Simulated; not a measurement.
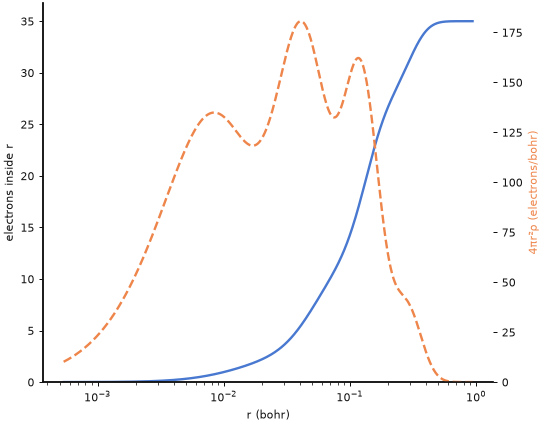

The neptunium ion Np⁵⁸⁺; electrons: [Ar] 3d10 4s2 4p5. The calculation used the in-house radial solver at this level: scalar-relativistic Kohn-Sham, BLYP, spin-unpolarised, spherical densities, finite nucleus.

The plot shows the number of electrons inside radius r (solid) and the radial density 4πr²ρ (dashed).

Read the plot.

Answer. The count levels off at 35 electrons. Half of them lie within 0.120 bohr, 90 % within 0.304 bohr and 99 % within 0.460 bohr. The radial density has minima at 0.0169 and 0.0755 bohr, where the count stands at 1.8 and 10.8; these part the shells that the density resolves.

Timing: the run behind this needed 0.1 s (wall time) on one thread (processor not recorded).
